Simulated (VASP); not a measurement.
# From one sheet to two: 1T-CdI2 monolayer, part 2 of 6

What are the lattice, gap and band positions of 1T-CdI2 monolayer, and what does a second sheet change?

VASP 6.6.1, plane waves and PAW; the level of theory is named at each step.

So far. Step 2 (Relaxing the monolayer): The run ended after 8 ionic steps, 0.059 eV below its first step, once forces and stress met EDIFFG = -0.015.

## (3) A second relaxation

Level of this step: optB86b-vdW; plane waves and PAW (Cd, I) (VASP).

The plane waves were chosen for the start cell, so the relaxation is repeated from its end.

INCAR reads:

```
SYSTEM = CdI2
PREC = Normal
ENCUT = 360
EDIFF = 1E-06
NELM = 120
ISMEAR = 0
SIGMA = 0.03
LREAL = .FALSE.
ALGO = Normal
GGA = MK
AGGAC = 0
LUSE_VDW = .TRUE.
PARAM1 = 0.1234
PARAM2 = 1
LASPH = .TRUE.
NBANDS = 19
LORBIT = 11
LWAVE = .FALSE.
LCHARG = .FALSE.
KPAR = 4
IBRION = 2
NSW = 30
ISIF = 3
EDIFFG = -0.015
POTIM = 0.4
IDIPOL = 3
LDIPOL = .TRUE.
DIPOL = 0.5 0.5 0.5
LATTICE_CONSTRAINTS = .TRUE. .TRUE. .FALSE.
```

POSCAR reads:

```
CdI2
1.0
    4.2308359872      0.0000000000      0.0000000000
   -2.1154179936      3.6640114442      0.0000000000
    0.0000000000      0.0000000000     22.0000000000
Cd I
1 2
Direct
    0.0000000000      0.0000000000      0.5000000000
    0.3333333333      0.6666666667      0.4207051214
    0.6666666667      0.3333333333      0.5792948786
```

KPOINTS reads:

```
Automatic mesh
0
Gamma
9 9 1
0 0 0
```

The projector-augmented-wave data sets are Cd and I (PBE family, release 64).

The run is started by

```
> mpirun -np 4 vasp_std
```

The program printed:

```text
[banner, memory and clock lines left out]
running    4 mpi-ranks, on    1 nodes
 distrk:  each k-point on    1 cores,    4 groups
 distr:  one band on    1 cores,    1 groups

 POSCAR found type information on POSCAR CdI
 POSCAR found :  2 types and       3 ions
 [... a notice as in an earlier step ...]

 [... a notice as in an earlier step ...]

 LDA part: xc-table for (Slater+PW92), standard interpolation
 POSCAR, INCAR and KPOINTS ok, starting setup
 FFT: planning ... GRIDC
 FFT: planning ... GRID_SOFT
 FFT: planning ... GRID
 WAVECAR not read
 entering main loop
       N       E                     dE             d eps       ncg     rms          rms(c)
DAV:   1     0.190035011510E+03    0.19004E+03   -0.73191E+03   456   0.744E+02
DAV:   2     0.190157641154E+02   -0.17102E+03   -0.16633E+03   618   0.185E+02
DAV:   3     0.176602861069E+01   -0.17250E+02   -0.17199E+02   513   0.730E+01
DAV:   4     0.131964503369E+01   -0.44638E+00   -0.44624E+00   643   0.118E+01
DAV:   5     0.131492642713E+01   -0.47186E-02   -0.47185E-02   589   0.120E+00    0.597E+00
DAV:   6     0.163910805216E+01    0.32418E+00   -0.68811E-01   522   0.793E+00    0.512E+00
DAV:   7     0.166011557520E+01    0.21008E-01   -0.28619E-01   591   0.316E+00    0.155E+00
DAV:   8     0.166244757097E+01    0.23320E-02   -0.42127E-02   539   0.209E+00    0.463E-01
DAV:   9     0.166232599379E+01   -0.12158E-03   -0.30629E-03   541   0.493E-01    0.159E-01
DAV:  10     0.166197843276E+01   -0.34756E-03   -0.34430E-04   524   0.147E-01    0.498E-02
DAV:  11     0.166161077989E+01   -0.36765E-03   -0.99461E-05   564   0.487E-02    0.142E-02
DAV:  12     0.166137071114E+01   -0.24007E-03   -0.48203E-05   581   0.292E-02    0.804E-03
DAV:  13     0.166128938219E+01   -0.81329E-04   -0.59217E-06   530   0.106E-02    0.531E-03
DAV:  14     0.166087961723E+01   -0.40976E-03   -0.23867E-04   546   0.431E-02    0.624E-03
DAV:  15     0.166085409260E+01   -0.25525E-04   -0.47243E-06   534   0.693E-03    0.365E-03
DAV:  16     0.166080454848E+01   -0.49544E-04   -0.11600E-05   475   0.124E-02    0.130E-03
DAV:  17     0.166078139608E+01   -0.23152E-04   -0.40196E-06   524   0.109E-02    0.827E-04
DAV:  18     0.166077253987E+01   -0.88562E-05   -0.11074E-06   460   0.460E-03    0.566E-04
DAV:  19     0.166076754747E+01   -0.49924E-05   -0.59992E-07   462   0.261E-03    0.263E-04
DAV:  20     0.166076682357E+01   -0.72389E-06   -0.25258E-08   497   0.978E-04
   1 F= 0.16607668E+01 E0= 0.16607668E+01  d E =0.166077E+01
 curvature:   0.00 expect dE= 0.000E+00 dE for cont linesearch  0.000E+00
 trial: gam= 0.00000 g(F)=  0.244E-05 g(S)=  0.267E-04 ort = 0.000E+00 (trialstep = 0.100E+01)
 search vector abs. value=  0.291E-04
 reached required accuracy - stopping structural energy minimisation
```

Elapsed: 50 s, on 4 MPI ranks of Intel Xeon 6975P-C (Granite Rapids), shared host; peak memory 1.9 GiB; 3.1 min of CPU time.

Parts of OUTCAR (step 3):

```text
  LATTYP: Found a hexagonal cell.
 ALAT       =     4.2308359872
 C/A-ratio  =     5.1999179516

The static configuration has the point symmetry D_3d.

 Found     12 irreducible k-points:

   ENCUT  =  360.0 eV  26.46 Ry    5.14 a.u.   6.55  6.55 34.04*2*pi/ulx,y,z

   NELECT =      26.0000    total number of electrons

 dipolmoment           0.000000      0.000000      0.000000 electrons x Angstroem

 E-fermi :  -3.6366

 k-point     1 :       0.0000    0.0000    0.0000
  band No.  band energies     occupation
    ...
      9      -4.7205      2.00000
     10      -4.0498      2.00000
     11      -4.0498      2.00000
     12      -3.7767      2.00000
     13      -3.7767      2.00000
     14      -0.9977      0.00000
     15       0.7692      0.00000
     16       1.6402      0.00000
     17       1.6803      0.00000
     18       2.4423      0.00000
    ...

 k-point     2 :       0.1111   -0.0000    0.0000
  band No.  band energies     occupation
    ...
      9      -4.6878      2.00000
     10      -4.5374      2.00000
     11      -4.2164      2.00000
     12      -4.1421      2.00000
     13      -3.7799      2.00000
     14      -0.6722      0.00000
     15       1.2091      0.00000
     16       1.6281      0.00000
     17       1.7514      0.00000
     18       2.2909      0.00000
    ...

Total vdW correction in eV:      5.8318629

  Total        0.0322118      0.0322118     -0.1237829      0.0000000     -0.0000000      0.0000000
  in kB        0.1513281      0.1513281     -0.5815211      0.0000000     -0.0000000      0.0000000
  external PRESSURE =      -0.0929550 kB  Pullay stress =       0.0000000 kB

  energy-cutoff  :      360.00
  volume of cell :      341.04
      direct lattice vectors                 reciprocal lattice vectors
     4.230835987  0.000000000  0.000000000     0.236359907  0.136462456  0.000000000
    -2.115417994  3.664011444  0.000000000     0.000000000  0.272924912  0.000000000
     0.000000000  0.000000000 22.000000000     0.000000000  0.000000000  0.045454545

 POSITION                                       TOTAL-FORCE (eV/Angst)
 -----------------------------------------------------------------------------------
      0.00000      0.00000     11.00000         0.000000      0.000000      0.000000
     -0.00000      2.44267      9.25551        -0.000000      0.000000     -0.005618
      2.11542      1.22134     12.74449         0.000000      0.000000      0.005618
 -----------------------------------------------------------------------------------
    total drift:                               -0.000000     -0.000000      0.000000

  FREE ENERGIE OF THE ION-ELECTRON SYSTEM (eV)
  ---------------------------------------------------
  free  energy   TOTEN  =         1.6607668236 eV

  energy  without entropy=        1.6607668236  energy(sigma->0) =        1.66076682

Total vdW correction in eV:      5.8318621

 vacuum level on the upper side and lower side of the slab         2.087         2.087

 total charge
# of ion       s       p       d       tot
------------------------------------------
    1        0.390   0.239   9.564  10.193
    2        1.517   2.765   0.013   4.295
    3        1.517   2.765   0.013   4.295
--------------------------------------------------
tot          3.424   5.769   9.590  18.783

[... 4 parts as in an earlier step ...]

[... 7 further parts left out ...]
```

CONTCAR:

```
CdI2
   1.00000000000000
     4.2308359871999999    0.0000000000000000    0.0000000000000000
    -2.1154179935999999    3.6640114441999998    0.0000000000000000
     0.0000000000000000    0.0000000000000000   22.0000000000000000
  Cd              I
     1     2
Direct
     0.0000000000000000    0.0000000000000000    0.5000000000000000
     0.3333333332999970    0.6666666667000030    0.4207051213999975
     0.6666666667000030    0.3333333332999970    0.5792948786000025
```

Little changed from the start: no atom moved by 0.005 Å and no cell edge by 0.1 %.

This step gave:

| Item | Value |
| --- | --- |
| electronic steps | 20 |
| free energy (TOTEN) | 1.661 eV |
| Fermi energy | -3.637 eV |

The start already met the threshold, so nothing moved.

## (4) Potential and states of the slab

A static run writes the electrostatic potential without exchange and correlation (LVHAR), which is flat in the vacuum and gives the level to count from. The dipole correction cancels the field that unlike faces would set up across the vacuum.

INCAR reads:

```
SYSTEM = CdI2
PREC = Normal
ENCUT = 360
EDIFF = 1E-06
NELM = 120
ISMEAR = 0
SIGMA = 0.03
LREAL = .FALSE.
ALGO = Fast
GGA = MK
AGGAC = 0
LUSE_VDW = .TRUE.
PARAM1 = 0.1234
PARAM2 = 1
LASPH = .TRUE.
NBANDS = 19
LORBIT = 11
LWAVE = .FALSE.
LCHARG = .TRUE.
IDIPOL = 3
LDIPOL = .TRUE.
DIPOL = 0.5 0.5 0.5
LVHAR = .TRUE.
LVACPOTAV = .TRUE.
NEDOS = 1500
LELF = .TRUE.
```

POSCAR is that of step 3.

KPOINTS is that of step 3.

KPOINTS_OPT reads:

```
Line mode
14
Line-mode
Reciprocal
  0.00000000   0.00000000   0.00000000 GAMMA
  0.50000000   0.00000000   0.00000000 M

  0.50000000   0.00000000   0.00000000 M
  0.33333333   0.33333333   0.00000000 K

  0.33333333   0.33333333   0.00000000 K
  0.00000000   0.00000000   0.00000000 GAMMA
```

The run is started by

```
> mpirun -np 4 vasp_std
```

The program printed:

```text
[banner, memory and clock lines left out]
running    4 mpi-ranks, on    1 nodes
 distrk:  each k-point on    4 cores,    1 groups
 distr:  one band on    1 cores,    4 groups

 POSCAR found type information on POSCAR CdI
 POSCAR found :  2 types and       3 ions
 [... a notice as in an earlier step ...]

 [... a notice as in an earlier step ...]

 LDA part: xc-table for (Slater+PW92), standard interpolation
|                                                                             |
|           W    W    AA    RRRRR   N    N  II  N    N   GGGG   !!!           |
|           W    W   A  A   R    R  NN   N  II  NN   N  G    G  !!!           |
|           W    W  A    A  R    R  N N  N  II  N N  N  G       !!!           |
|           W WW W  AAAAAA  RRRRR   N  N N  II  N  N N  G  GGG   !            |
|           WW  WW  A    A  R   R   N   NN  II  N   NN  G    G                |
|           W    W  A    A  R    R  N    N  II  N    N   GGGG   !!!           |
|                                                                             |
|     The number of bands has been changed from the values supplied in        |
|     The orbitals not found in the WAVECAR file will be initialized with     |
|     random numbers, which is usually adequate. For correlated               |
|     calculations, however, you should redo the groundstate calculation.     |
|     I found NBANDS = 19. Now, NBANDS = 20.                                  |
|                                                                             |

 POSCAR, INCAR and KPOINTS ok, starting setup
 FFT: planning ... GRIDC
 FFT: planning ... GRID_SOFT
 FFT: planning ... GRID
 WAVECAR not read
 entering main loop
       N       E                     dE             d eps       ncg     rms          rms(c)
DAV:   1     0.186050554104E+03    0.18605E+03   -0.72025E+03   480   0.703E+02
DAV:   2     0.180820593145E+02   -0.16797E+03   -0.16320E+03   652   0.181E+02
DAV:   3     0.176500879699E+01   -0.16317E+02   -0.16255E+02   564   0.678E+01
DAV:   4     0.131942328221E+01   -0.44559E+00   -0.44545E+00   680   0.110E+01
DAV:   5     0.131493904799E+01   -0.44842E-02   -0.44841E-02   608   0.120E+00    0.597E+00
RMM:   6     0.163642343584E+01    0.32148E+00   -0.55377E-01   492   0.402E+00    0.501E+00
RMM:   7     0.165847262121E+01    0.22049E-01   -0.22833E-01   565   0.211E+00    0.141E+00
RMM:   8     0.166234826181E+01    0.38756E-02   -0.14531E-02   581   0.846E-01    0.347E-01
RMM:   9     0.166212556340E+01   -0.22270E-03   -0.40891E-03   582   0.312E-01    0.121E-01
RMM:  10     0.166189070197E+01   -0.23486E-03   -0.38010E-04   618   0.136E-01    0.282E-02
RMM:  11     0.166160295873E+01   -0.28774E-03   -0.16921E-04   619   0.833E-02    0.204E-02
RMM:  12     0.166134318803E+01   -0.25977E-03   -0.73697E-05   620   0.380E-02    0.137E-02
RMM:  13     0.166109760590E+01   -0.24558E-03   -0.71502E-05   607   0.332E-02    0.107E-02
RMM:  14     0.166096360621E+01   -0.13400E-03   -0.42514E-05   550   0.198E-02    0.765E-03
RMM:  15     0.166081542182E+01   -0.14818E-03   -0.74388E-05   558   0.238E-02    0.223E-03
RMM:  16     0.166080071570E+01   -0.14706E-04   -0.80635E-06   525   0.101E-02    0.216E-03
RMM:  17     0.166077985870E+01   -0.20857E-04   -0.57912E-06   532   0.116E-02    0.144E-03
RMM:  18     0.166077444433E+01   -0.54144E-05   -0.14893E-06   500   0.442E-03    0.817E-04
RMM:  19     0.166076913346E+01   -0.53109E-05   -0.10419E-06   453   0.298E-03    0.586E-04
RMM:  20     0.166076639991E+01   -0.27335E-05   -0.39773E-07   399   0.207E-03    0.347E-04
RMM:  21     0.166076598174E+01   -0.41818E-06   -0.75209E-08   342   0.138E-03
|                                                                             |
|           W    W    AA    RRRRR   N    N  II  N    N   GGGG   !!!           |
|           W    W   A  A   R    R  NN   N  II  NN   N  G    G  !!!           |
|           W    W  A    A  R    R  N N  N  II  N N  N  G       !!!           |
|           W WW W  AAAAAA  RRRRR   N  N N  II  N  N N  G  GGG   !            |
|           WW  WW  A    A  R   R   N   NN  II  N   NN  G    G                |
|           W    W  A    A  R    R  N    N  II  N    N   GGGG   !!!           |
|                                                                             |
|     Did not find any points to average over, which means that no vacuum     |
|     field-free region was found. Please increase the size of  your cell     |
|     in the dimension of the dipole correction to obtain accurate            |
|     workfunction values.                                                    |
|                                                                             |

   1 F= 0.16607660E+01 E0= 0.16607660E+01  d E =-.694208E-12
 Start KPOINTS_OPT (optional k-point list driver)
k-point batch [1-12\42]
       N       E                     dE             ncg
DAV:   1    -0.697635868151E+03   -0.35379E+04      480
DAV:   2    -0.259875452582E+04   -0.19011E+04      672
DAV:   3    -0.280155590339E+04   -0.20280E+03      564
DAV:   4    -0.280712757980E+04   -0.55717E+01      688
DAV:   5    -0.280718346303E+04   -0.55883E-01      600
DAV:   6    -0.280718481522E+04   -0.13522E-02      700
DAV:   7    -0.280718482463E+04   -0.94136E-05      596
DAV:   8    -0.280718482477E+04   -0.14500E-06      476
[...]
k-point batch [37-42\42]
       N       E                     dE             ncg
DAV:   1     0.247872389478E+04   -0.80909E+03      240
DAV:   2     0.155788007183E+04   -0.92084E+03      356
DAV:   3     0.146548795285E+04   -0.92392E+02      292
DAV:   4     0.146325809188E+04   -0.22299E+01      356
DAV:   5     0.146323540210E+04   -0.22690E-01      296
DAV:   6     0.146323487563E+04   -0.52647E-03      356
DAV:   7     0.146323487161E+04   -0.40189E-05      292
DAV:   8     0.146323487154E+04   -0.73430E-07      208
```

Elapsed: 25 s, on 4 MPI ranks; peak memory 1 GiB.

Parts of OUTCAR (step 4):

```text
The static configuration has the point symmetry D_3d.

 Found     12 irreducible k-points:

   k-points           NKPTS =     12   k-points in BZ     NKDIM =     12   number of bands    NBANDS=     20

   NELECT =      26.0000    total number of electrons

 E-fermi :  -3.6393

 k-point     1 :       0.0000    0.0000    0.0000
  band No.  band energies     occupation
    ...
      9      -4.7206      2.00000
     10      -4.0499      2.00000
     11      -4.0499      2.00000
     12      -3.7767      2.00000
     13      -3.7767      2.00000
     14      -0.9977      0.00000
     15       0.7691      0.00000
     16       1.6299      0.00000
     17       1.6728      0.00000
     18       2.5090      0.00000
    ...

 k-point     2 :       0.1111   -0.0000    0.0000
  band No.  band energies     occupation
    ...
      9      -4.6878      2.00000
     10      -4.5374      2.00000
     11      -4.2164      2.00000
     12      -4.1421      2.00000
     13      -3.7799      2.00000
     14      -0.6723      0.00000
     15       1.2086      0.00000
     16       1.6231      0.00000
     17       1.7424      0.00000
     18       2.3037      0.00000
    ...

Total vdW correction in eV:      5.8318651

  Total        0.0325960      0.0325960     -0.1232693      0.0000000      0.0000000      0.0000000
  in kB        0.1531333      0.1531333     -0.5791084      0.0000000      0.0000000      0.0000000
  external PRESSURE =      -0.0909473 kB  Pullay stress =       0.0000000 kB

 POSITION                                       TOTAL-FORCE (eV/Angst)
 -----------------------------------------------------------------------------------
      0.00000      0.00000     11.00000         0.000000      0.000000      0.000000
     -0.00000      2.44267      9.25551        -0.000000     -0.000000     -0.005506
      2.11542      1.22134     12.74449         0.000000      0.000000      0.005506
 -----------------------------------------------------------------------------------
    total drift:                                0.000000      0.000000      0.000000

  FREE ENERGIE OF THE ION-ELECTRON SYSTEM (eV)
  ---------------------------------------------------
  free  energy   TOTEN  =         1.6607659817 eV

  energy  without entropy=        1.6607659817  energy(sigma->0) =        1.66076598

Total vdW correction in eV:      5.8318636

 vacuum level on the upper side and lower side of the slab         2.607         2.607

[... 10 parts as in an earlier step ...]

[... 4 further parts left out ...]
```

Numbers from this step:

```
electronic steps                                  : 21
Fermi energy                                      : -3.639 eV
least gap on mesh and path                        : 2.350 eV
least direct gap on mesh and path                 : 2.590 eV
vacuum levels                                     : 2.607, 2.607 eV
ionisation potentials of the upper and lower face : 6.381, 6.381 eV
electron affinities of the upper and lower face   : 4.031, 4.031 eV
```

The electronic bands at the labelled points (eV, zero at the valence-band top; v1 is the highest filled band, c1 the lowest empty one):

```csv
point,v4,v3,v2,v1,c1,c2,c3,c4
Γ,-0.28,-0.28,0.00,0.00,2.78,4.54,5.40,5.44
M,-1.56,-1.30,-0.52,-0.24,2.35,5.05,6.09,6.25
K,-2.32,-2.06,-0.66,-0.66,2.97,5.98,5.98,7.44
Γ,-0.28,-0.28,0.00,0.00,2.78,4.54,5.40,5.44
```

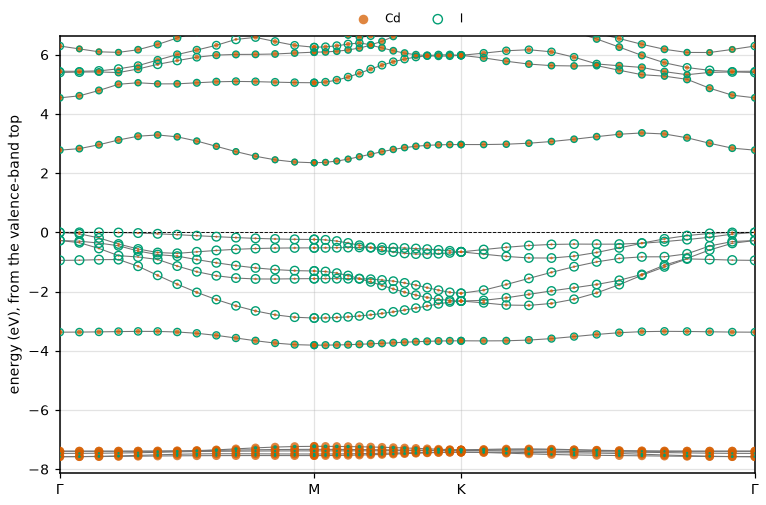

Electronic bands along the path; dots are coloured as in the legend, and their area grows with the weight.

Zero at the Fermi level. Table of planar average of the electrostatic potential by height:

```csv
height (Å),planar average of the electrostatic potential (eV)
0,6.25
2,6.25
4,6.25
6,6.24
8,4.93
10,-2.55
12,-2.55
14,4.93
16,6.24
18,6.25
20,6.25
```

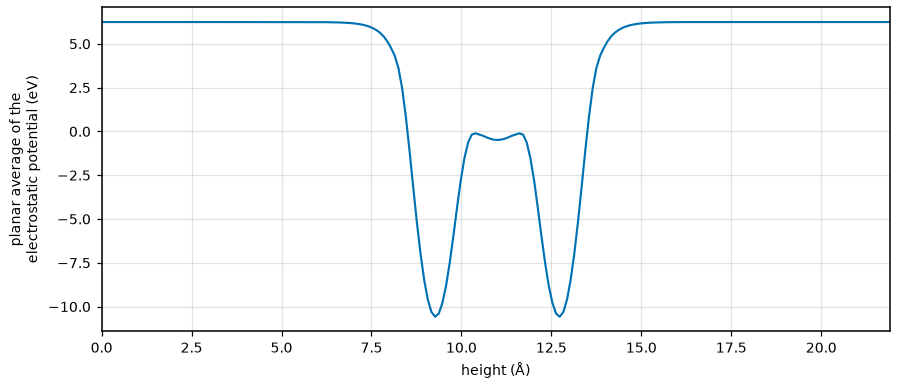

Planar average of the electrostatic potential against height.

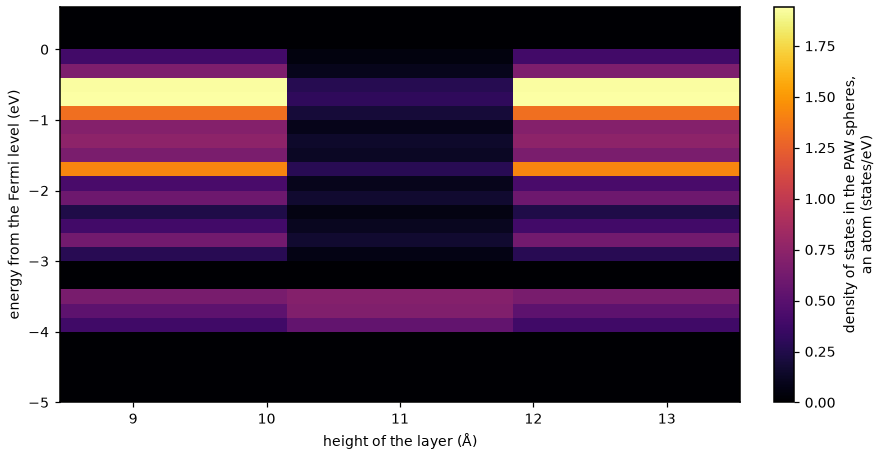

Density of states in the PAW spheres, an atom over height of the layer and energy from the Fermi level.

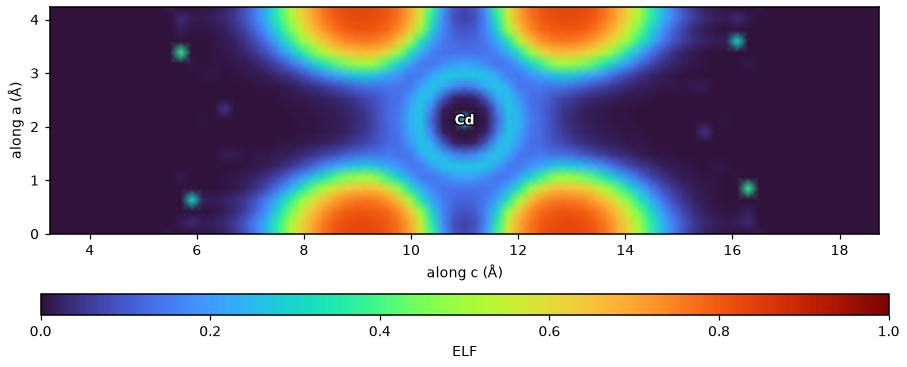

ELF in the ca plane at fractional y = 0.000, with atoms of Cd within 0.2 Å of it. It is the smooth field of the valence electrons, not physical close to the nuclei. The map starts off the cell's origin, so that atoms lie inside it. The far vacuum is left out of the map.

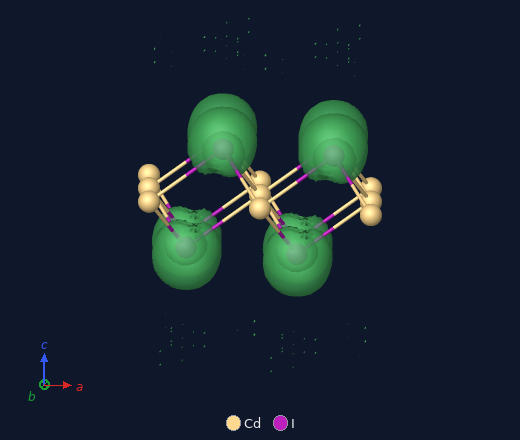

Surface of ELF = 0.85. 2×2×1 cells are drawn.

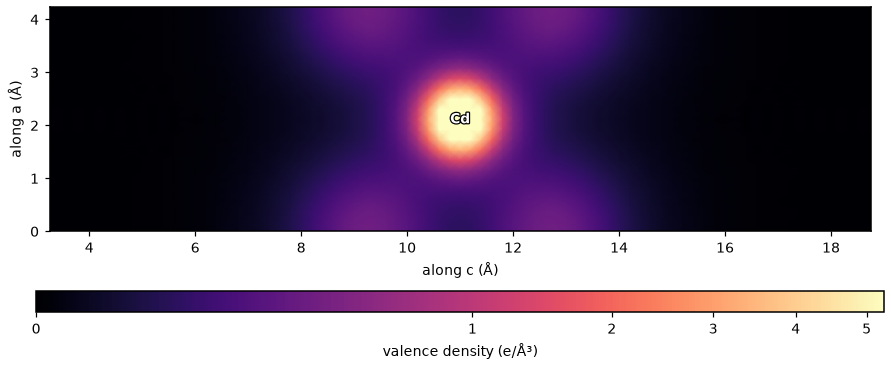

Valence density in the ca plane at fractional y = 0.000, with atoms of Cd within 0.2 Å of it. It is the smooth field of the valence electrons, not physical close to the nuclei. The map starts off the cell's origin, so that atoms lie inside it. The colour scale is stretched toward low values. The far vacuum is left out of the map.

The map of layer states is cut here 0.5 eV above the Fermi level, so it leaves out the states above that, and it starts at -5 eV, leaving out a taller peak below that would set the scale.

The vacuum level lies 6.38 eV above the highest filled level at the upper face; both faces agree, as the slab has next to no dipole.

The program found no field-free point at its default tolerance, but its printed level agrees with the flat part of the planar average.

(Continued in part 3 of 6.)

[Lines on the potential files, build, host, timing and source positions are cut from VASP's logs without a mark.]

[Logs are printed without paths, hosts, clocks, repeated set-up lines and the standing remarks that a program may print on its own settings, such as how far it seeks lower states.]

[Hosts, paths, dates, database ids (printed as entryN), source tags and the programs' standing remarks are cut or masked in the printed files.]

[Runs that stopped without an error message from VASP are left out.]

[In band tables of VASP the shares of atoms and orbitals are scaled to a sum of 1 inside the atoms' spheres.]
